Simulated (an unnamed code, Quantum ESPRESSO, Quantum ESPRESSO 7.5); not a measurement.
## Ballistic transmission: 5 layers of LiF(001) between Ag(100) leads

Aim: the zero-bias transmission with pwcond for this junction: 5 layers of LiF(001) between Ag(100) leads.

Program: Quantum ESPRESSO 7.5. Level of theory: plane-wave DFT, PBE, GBRV ultrasoft pseudopotentials (cross-check by the unnamed code with PAW datasets). Results are calculated unless marked as measured.

**1. The starting structure**

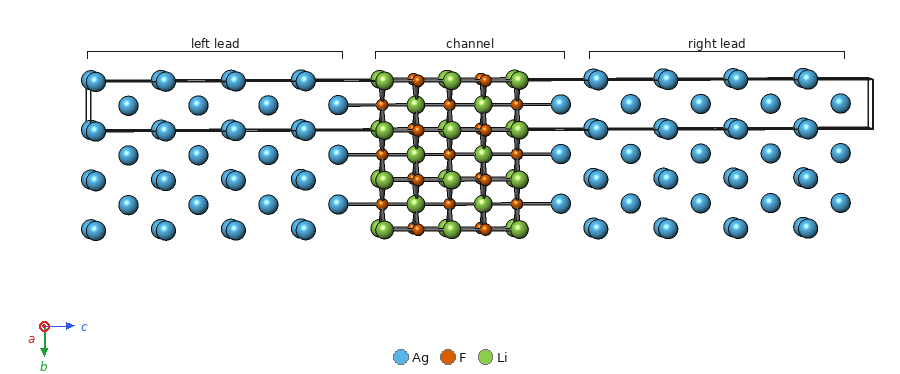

The cell as given, from the side, with the c axis across the page (silver blue, fluorine orange, lithium green). 1×3×1 cells are drawn. Some periodic images of atoms are drawn too.

The cell holds 27 atoms: 17 Ag, 5 F and 5 Li. Cell: a = 2.934 Å, b = 2.934 Å, c = 46.400 Å, α = 90.0°, β = 90.0°, γ = 90.0°. It derives from LiF. Regions: left lead, 8 atoms (8 Ag); channel, 11 atoms (5 F, 5 Li and 1 Ag); right lead, 8 atoms (8 Ag). The structure is stacked along c, and the current runs across the ab planes.

This run has no spin polarisation although its electron count is odd. A spin-polarised state was not tried and may lie lower.

**2. Self-consistent run**

One periodic cell holds a stretch of lead, the junction and more lead; the atoms stay as built.

scf.in

```
&control
  prefix = 'scf'
  outdir = './out'
  pseudo_dir = './pseudo'
  calculation = 'scf'
  tprnfor = .true.
/
&system
  ibrav = 0
  nat = 27
  ntyp = 3
  ecutwfc = 40
  ecutrho = 200
  occupations = 'smearing'
  smearing = 'mv'
  degauss = 0.01
/
&electrons
  conv_thr = 1e-07
  mixing_beta = 0.25
  electron_maxstep = 120
  mixing_mode = 'local-TF'
/
ATOMIC_SPECIES
  Ag  107.8682  ag_pbe_v1.4.uspp.F.UPF
  F   18.9984  f_pbe_v1.4.uspp.F.UPF
  Li  6.9400  li_pbe_v1.4.uspp.F.UPF
CELL_PARAMETERS angstrom
  2.93449314192417 0.00000000000000 0.00000000000000
  0.00000000000000 2.93449314192417 0.00000000000000
  0.00000000000000 0.00000000000000 46.40000000000001
ATOMIC_POSITIONS crystal
  Ag  0.000000000000 0.000000000000 0.000000000000
  Ag  0.500000000000 0.500000000000 0.044719827586
  Ag  0.000000000000 0.000000000000 0.089439655172
  Ag  0.500000000000 0.500000000000 0.134159482759
  Ag  0.000000000000 0.000000000000 0.178879310345
  Ag  0.500000000000 0.500000000000 0.223599137931
  Ag  0.000000000000 0.000000000000 0.268318965517
  Ag  0.500000000000 0.500000000000 0.313038793103
  F   0.500000000000 0.500000000000 0.369073275862
  Li  0.000000000000 0.000000000000 0.369073275862
  F   0.000000000000 0.000000000000 0.412176724138
  Li  0.500000000000 0.500000000000 0.412176724138
  F   0.500000000000 0.500000000000 0.455280172414
  Li  0.000000000000 0.000000000000 0.455280172414
  F   0.000000000000 0.000000000000 0.498383620690
  Li  0.500000000000 0.500000000000 0.498383620690
  F   0.500000000000 0.500000000000 0.541487068966
  Li  0.000000000000 0.000000000000 0.541487068966
  Ag  0.500000000000 0.500000000000 0.597521551724
  Ag  0.000000000000 0.000000000000 0.642241379310
  Ag  0.500000000000 0.500000000000 0.686961206897
  Ag  0.000000000000 0.000000000000 0.731681034483
  Ag  0.500000000000 0.500000000000 0.776400862069
  Ag  0.000000000000 0.000000000000 0.821120689655
  Ag  0.500000000000 0.500000000000 0.865840517241
  Ag  0.000000000000 0.000000000000 0.910560344828
  Ag  0.500000000000 0.500000000000 0.955280172414
K_POINTS automatic
  8 8 1 0 0 0
```

Run with:

```bash
> OMP_NUM_THREADS=1 mpirun -n 4 pw.x -nk 4 -in scf.in > scf.out
```

The program printed:

```text
Program PWSCF v.7.5 starts
[citation notice left out]

     Parallel version (MPI & OpenMP), running on       4 processor cores
     Number of MPI processes:                 4
     Threads/MPI process:                     1

     MPI processes distributed on     1 nodes
[...]
Current dimensions of program PWSCF are:
     Max number of different atomic species (ntypx) = 10
     Max number of k-points (npk) =  40000
     Max angular momentum in pseudopotentials (lmaxx) =  4
     Message from routine setup:
     using ibrav=0 with symmetry is DISCOURAGED, use correct ibrav instead

     K-points division:     npool     =       4
     Subspace diagonalization in iterative solution of the eigenvalue problem:
     a serial algorithm will be used

     G-vector sticks info
     --------------------
     sticks:   dense  smooth     PW     G-vecs:    dense   smooth      PW
     Sum         489     385    121               129043    91889   16399

     Using Slab Decomposition

     bravais-lattice index     =            0
     lattice parameter (alat)  =       5.5454  a.u.
     unit-cell volume          =    2696.3780 (a.u.)^3
     number of atoms/cell      =           27
     number of atomic types    =            3
     number of electrons       =       373.00
     number of Kohn-Sham states=          224
     kinetic-energy cutoff     =      40.0000  Ry
     charge density cutoff     =     200.0000  Ry
     scf convergence threshold =      1.0E-07
     mixing beta               =       0.2500
     number of iterations used =            8  local-TF  mixing
     Exchange-correlation=  SLA  PW   PBX  PBC
                           (   1   4   3   4   0   0   0)

     celldm(1)=   5.545388  celldm(2)=   0.000000  celldm(3)=   0.000000
     celldm(4)=   0.000000  celldm(5)=   0.000000  celldm(6)=   0.000000

     crystal axes: (cart. coord. in units of alat)
               a(1) = (   1.000000   0.000000   0.000000 )
               a(2) = (   0.000000   1.000000   0.000000 )
               a(3) = (   0.000000   0.000000  15.811930 )

     reciprocal axes: (cart. coord. in units 2 pi/alat)
               b(1) = (  1.000000  0.000000  0.000000 )
               b(2) = (  0.000000  1.000000  0.000000 )
               b(3) = (  0.000000  0.000000  0.063243 )

     PseudoPot. # 1 for Ag read from file:
     ./pseudo/ag_pbe_v1.4.uspp.F.UPF
     Pseudo is Ultrasoft + core correction, Zval = 19.0
     Generated by new atomic code, or converted to UPF format
     Using radial grid of  887 points,  6 beta functions with:
                l(1) =   0
                l(2) =   0
                l(3) =   1
                l(4) =   1
                l(5) =   2
                l(6) =   2
     Q(r) pseudized with  6 coefficients,  rinner =    1.300   1.300   1.300
                                                       1.300   1.300

     PseudoPot. # 2 for F  read from file:
     ./pseudo/f_pbe_v1.4.uspp.F.UPF
     Pseudo is Ultrasoft, Zval =  7.0
     Generated by new atomic code, or converted to UPF format
     Using radial grid of  799 points,  4 beta functions with:
                l(1) =   0
                l(2) =   0
                l(3) =   1
                l(4) =   1
     Q(r) pseudized with  8 coefficients,  rinner =    0.950   0.950   0.950

     PseudoPot. # 3 for Li read from file:
     ./pseudo/li_pbe_v1.4.uspp.F.UPF
     Pseudo is Ultrasoft, Zval =  3.0
     Generated by new atomic code, or converted to UPF format
     Using radial grid of  751 points,  5 beta functions with:
                l(1) =   0
                l(2) =   0
                l(3) =   0
                l(4) =   1
                l(5) =   1
     Q(r) pseudized with 10 coefficients,  rinner =    1.150   1.150   1.150

     atomic species   valence    mass     pseudopotential
     Ag               19.00   107.86820     Ag( 1.00)
     F                 7.00    18.99840     F ( 1.00)
     Li                3.00     6.94000     Li( 1.00)

      8 Sym. Ops. (no inversion) found

   Cartesian axes

     site n.     atom                  positions (alat units)
         1        Ag     tau(   1) = (   0.0000000   0.0000000   0.0000000  )
         2        Ag     tau(   2) = (   0.5000000   0.5000000   0.7071068  )
         3        Ag     tau(   3) = (   0.0000000   0.0000000   1.4142136  )
         4        Ag     tau(   4) = (   0.5000000   0.5000000   2.1213203  )
         5        Ag     tau(   5) = (   0.0000000   0.0000000   2.8284271  )
         6        Ag     tau(   6) = (   0.5000000   0.5000000   3.5355339  )
         7        Ag     tau(   7) = (   0.0000000   0.0000000   4.2426407  )
         8        Ag     tau(   8) = (   0.5000000   0.5000000   4.9497475  )
         9        F      tau(   9) = (   0.5000000   0.5000000   5.8357608  )
        10        Li     tau(  10) = (   0.0000000   0.0000000   5.8357608  )
        11        F      tau(  11) = (   0.0000000   0.0000000   6.5173095  )
        12        Li     tau(  12) = (   0.5000000   0.5000000   6.5173095  )
        13        F      tau(  13) = (   0.5000000   0.5000000   7.1988582  )
        14        Li     tau(  14) = (   0.0000000   0.0000000   7.1988582  )
        15        F      tau(  15) = (   0.0000000   0.0000000   7.8804069  )
        16        Li     tau(  16) = (   0.5000000   0.5000000   7.8804069  )
        17        F      tau(  17) = (   0.5000000   0.5000000   8.5619556  )
        18        Li     tau(  18) = (   0.0000000   0.0000000   8.5619556  )
        19        Ag     tau(  19) = (   0.5000000   0.5000000   9.4479689  )
        20        Ag     tau(  20) = (   0.0000000   0.0000000  10.1550757  )
        21        Ag     tau(  21) = (   0.5000000   0.5000000  10.8621825  )
        22        Ag     tau(  22) = (   0.0000000   0.0000000  11.5692893  )
        23        Ag     tau(  23) = (   0.5000000   0.5000000  12.2763960  )
        24        Ag     tau(  24) = (   0.0000000   0.0000000  12.9835028  )
        25        Ag     tau(  25) = (   0.5000000   0.5000000  13.6906096  )
        26        Ag     tau(  26) = (   0.0000000   0.0000000  14.3977164  )
        27        Ag     tau(  27) = (   0.5000000   0.5000000  15.1048232  )

     number of k points=    15  Marzari-Vanderbilt smearing, width (Ry)=  0.0100
                       cart. coord. in units 2pi/alat
        k(    1) = (   0.0000000   0.0000000   0.0000000), wk =   0.0312500
        k(    2) = (   0.0000000   0.1250000   0.0000000), wk =   0.1250000
        k(    3) = (   0.0000000   0.2500000   0.0000000), wk =   0.1250000
[...]
10.2801  10.3327  10.3652  10.3757  10.4462  10.4528  10.4991  10.5056
    10.5328  10.5341  10.8541  10.8890  10.9408  10.9484  10.9904  10.9975
    11.2730  11.7625  12.3400  12.9678  13.6330  14.3103  14.9455  15.4121
    15.5169  15.5646  15.5798  16.7458  16.7557  17.2055  17.3272  17.5967
    17.7886  18.2001  18.2834  18.7951  18.8871  19.2700  19.4344  19.4518
    19.6041  20.0504  20.1715  20.7649  21.0616  21.1878  21.4729  21.8216
    22.2085  22.3661  23.0004  23.1737  23.8758  23.9840  24.3491  24.8090

          k = 0.0000-0.5000 0.0000 ( 11484 PWs)   bands (ev):

   -78.4251 -78.4251 -78.4115 -78.4114 -78.4085 -78.4061 -78.4060 -78.4045
   -78.4045 -78.3951 -78.3950 -78.3923 -78.3922 -78.3678 -78.3678 -78.2714
   -78.2714 -41.9586 -41.9584 -41.9561 -41.9533 -41.9461 -41.9452 -41.9345
   -41.9319 -41.9275 -41.9265 -41.9178 -41.9174 -41.9156 -41.9119 -41.9105
   -41.8792 -41.8774 -41.8756 -41.8736 -41.8700 -41.8661 -41.8639 -41.8606
   -41.8606 -41.8494 -41.8470 -41.8463 -41.8462 -41.8425 -41.8424 -41.8419
   -41.8410 -41.8406 -41.8406 -41.8406 -41.8357 -41.8354 -41.8289 -41.8289
   -41.8271 -41.8270 -41.8248 -41.8246 -41.7998 -41.7998 -41.7918 -41.7918
   -41.7253 -41.7253 -41.7240 -41.7240 -32.3847 -32.3846 -32.1286 -32.1160
   -32.1138 -10.6174 -10.6090 -10.6033 -10.4866 -10.4854   6.5498   6.5603
     6.8133   6.8396   7.0897   7.3684   7.3697   7.4152   7.4206   7.5029
     7.5035   7.5207   7.6181   7.6439   7.7236   7.7253   7.9006   7.9063
     7.9121   7.9164   8.1006   8.1163   8.2357   8.2800   8.3753   8.4019
     8.4089   8.5582   8.5638   8.5689   8.5784   8.6068   8.6360   8.6371
     8.6431   8.6724   8.6801   8.7173   8.7180   8.7356   8.7362   8.7583
     8.7734   8.7814   8.8010   8.8032   8.8110   8.8260   8.8294   8.8389
     8.8430   8.8647   8.8656   8.9264   8.9313   9.0036   9.0083   9.0137
     9.0149   9.0891   9.0953   9.1950   9.1972   9.2045   9.2262   9.3098
     9.3296   9.4012   9.4195   9.4556   9.4773   9.4883   9.6709   9.7318
     9.8335   9.8634   9.9107   9.9139   9.9806   9.9832  10.0243  10.1067
    10.1350  10.1492  10.2046  10.2202  10.2375  10.3322  10.3460  10.3503
    10.3796  10.4215  10.4298  10.4808  10.4839  10.4854  10.4891  10.5168
    10.5169  10.5300  12.8902  12.8924  12.9088  12.9102  12.9434  12.9445
    12.9857  12.9930  13.0220  13.0372  13.0728  13.0930  13.1238  13.1524
    13.1571  13.4133  13.4142  16.2910  16.2990  16.9191  16.9873  17.2247
    17.4056  17.6836  17.9689  18.2515  18.6287  18.8708  19.2823  19.5477
    19.5718  19.8029  20.0039  20.1669  20.3913  20.6894  21.1212  21.1435
    21.7802  21.8924  22.4840  22.7698  23.4104  23.6235  24.3252  24.5527

          k = 0.1250 0.1250 0.0000 ( 11570 PWs)   bands (ev):

   -78.4299 -78.4298 -78.4165 -78.4146 -78.4144 -78.4101 -78.4083 -78.4083
   -78.4056 -78.3983 -78.3983 -78.3938 -78.3936 -78.3701 -78.3701 -78.2746
   -78.2745 -41.9401 -41.9395 -41.9329 -41.9210 -41.9154 -41.9086 -41.9043
   -41.8981 -41.8895 -41.8884 -41.8883 -41.8787 -41.8787 -41.8740 -41.8739
   -41.8686 -41.8681 -41.8668 -41.8630 -41.8625 -41.8619 -41.8615 -41.8604
   -41.8566 -41.8539 -41.8538 -41.8477 -41.8467 -41.8439 -41.8419 -41.8413
   -41.8411 -41.8401 -41.8286 -41.8273 -41.8269 -41.8252 -41.8245 -41.8226
   -41.8146 -41.8145 -41.8062 -41.8062 -41.8057 -41.8057 -41.7388 -41.7387
   -41.7386 -41.7385 -41.7256 -41.7255 -32.3950 -32.3950 -32.1518 -32.1240
   -32.1113 -10.8974 -10.7807 -10.6172 -10.4697 -10.3946   6.4137   6.6412
     6.7322   6.7329   6.9106   7.0201   7.2383   7.2863   7.5809   7.6170
     7.6246   7.6395   7.6809   7.7489   7.7562   7.7751   7.8211   7.8457
     7.8473   7.8621   7.8775   7.9321   7.9370   7.9858   8.0098   8.0441
     8.0474   8.1001   8.1026   8.1332   8.1526   8.1904   8.2312   8.2793
     8.2881   8.3359   8.3756   8.4156   8.4415   8.4615   8.5308   8.5830
     8.6118   8.6131   8.6167   8.6306   8.6467   8.7191   8.9296   8.9307
     8.9453   8.9547   9.0233   9.0430   9.0542   9.0548   9.0621   9.0653
     9.0781   9.0951   9.1001   9.1013   9.1140   9.1585   9.2214   9.2539
     9.3435   9.3769   9.4520   9.5182   9.5486   9.5556   9.5611   9.5912
     9.5956   9.6210   9.6303   9.6588   9.6743   9.6882   9.7590   9.7711
     9.8318   9.8369   9.8798   9.8930   9.9026   9.9554   9.9965  10.0031
    10.0435  10.0960  10.1509  10.1625  10.1739  10.2164  10.2251  10.2305
    10.2414  10.2531  10.3097  10.3240  10.4546  10.5077  10.5718  10.6538
    10.7034  10.7563  11.0903  11.5211  12.0494  12.6638  13.3460  14.0664
    14.8058  15.5109  16.0843  16.4064  18.3703  19.2508  20.0730  20.6111
    20.7266  21.6510  21.9209  22.2682  22.4043  22.5536  22.6241  22.6543
    22.7274  22.7844  22.9090  23.0647  23.2444  23.2750  23.5851  23.6072
    23.6396  23.9743  24.0639  24.2022  24.3166  24.3478  24.6900  24.8111

[...]
the Fermi energy is    13.4561 ev

!    total energy              =   -5342.28077889 Ry
     estimated scf accuracy    <       0.00000006 Ry
     smearing contrib. (-TS)   =       0.00032275 Ry
     internal energy E=F+TS    =   -5342.28110163 Ry

     The total energy is F=E-TS. E is the sum of the following terms:
     one-electron contribution =  -11218.47827145 Ry
     hartree contribution      =    5764.96796460 Ry
     xc contribution           =    -557.00119451 Ry
     ewald contribution        =     668.23039972 Ry

     convergence has been achieved in  48 iterations

     Forces acting on atoms (cartesian axes, Ry/au):

     atom    1 type  1   force =     0.00000000    0.00000000   -0.00029435
     atom    2 type  1   force =     0.00000000    0.00000000    0.00078637
     atom    3 type  1   force =     0.00000000    0.00000000   -0.00115509
     atom    4 type  1   force =     0.00000000    0.00000000    0.00088982
     atom    5 type  1   force =     0.00000000    0.00000000    0.00038511
     atom    6 type  1   force =     0.00000000    0.00000000   -0.00069572
     atom    7 type  1   force =     0.00000000    0.00000000    0.00422120
     atom    8 type  1   force =     0.00000000    0.00000000   -0.01585153
     atom    9 type  2   force =     0.00000000    0.00000000    0.00784562
     atom   10 type  3   force =     0.00000000    0.00000000    0.00306902
     atom   11 type  2   force =     0.00000000    0.00000000   -0.00037343
     atom   12 type  3   force =     0.00000000    0.00000000    0.00013215
     atom   13 type  2   force =     0.00000000    0.00000000    0.00005646
     atom   14 type  3   force =     0.00000000    0.00000000    0.00017220
     atom   15 type  2   force =     0.00000000    0.00000000    0.00040556
     atom   16 type  3   force =     0.00000000    0.00000000   -0.00010341
     atom   17 type  2   force =     0.00000000    0.00000000   -0.00784875
     atom   18 type  3   force =     0.00000000    0.00000000   -0.00324284
     atom   19 type  1   force =     0.00000000    0.00000000    0.01574744
     atom   20 type  1   force =     0.00000000    0.00000000   -0.00424266
     atom   21 type  1   force =     0.00000000    0.00000000    0.00074163
     atom   22 type  1   force =     0.00000000    0.00000000   -0.00027042
     atom   23 type  1   force =     0.00000000    0.00000000   -0.00081590
     atom   24 type  1   force =     0.00000000    0.00000000    0.00123676
     atom   25 type  1   force =     0.00000000    0.00000000   -0.00082921
     atom   26 type  1   force =     0.00000000    0.00000000    0.00011961
     atom   27 type  1   force =     0.00000000    0.00000000   -0.00008563

     Total force =     0.026182     Total SCF correction =     0.001928

[...]
=------------------------------------------------------------------------------=
   JOB DONE.
=------------------------------------------------------------------------------=
```

It took 37 min on 4 MPI ranks of Intel Xeon Platinum 8259CL at 2.50GHz (Skylake/Cascade Lake), shared host; peak memory 2.5 GiB; 2.5 h of CPU time.

Read from the output:

* free energy: -72685.4329 eV
* Fermi energy: 13.46 eV

The program's own clock; routines nest. Time by routine:

```csv
routine,wall time (s),calls
PWSCF,2242,1
electrons,2218,1
c_bands,1956,48
cegterg,1591,192
h_psi,801.5,980
fftw,550.2,241908
vloc_psi,529.4,980
sum_band,230,48
calbec,196.4,1188
h_psi:calbec,132.7,980
add_vuspsi,126.6,980
s_psi,125.4,980
cdiaghg,88.31,976
init_run,15,1
```

The run needed 48 iterations to bring the estimated error under 1e-07 Ry; the largest force on any atom, held or free, is 0.41 eV/Å.

(Part 1 of 4 ends here.)

[Logs are printed without paths, hosts, clocks, repeated set-up lines and the standing remarks that a program may print on its own settings, such as how far it seeks lower states.]

[Hosts, paths, dates, database ids (printed as entryN), source tags and the programs' standing remarks are cut or masked in the printed files.]

[Maps of the electrostatic potential energy from the unnamed code leave out the sawtooth potential of an applied field or a dipole correction, so their vacuum need not be flat; planar profiles and work functions include it.]
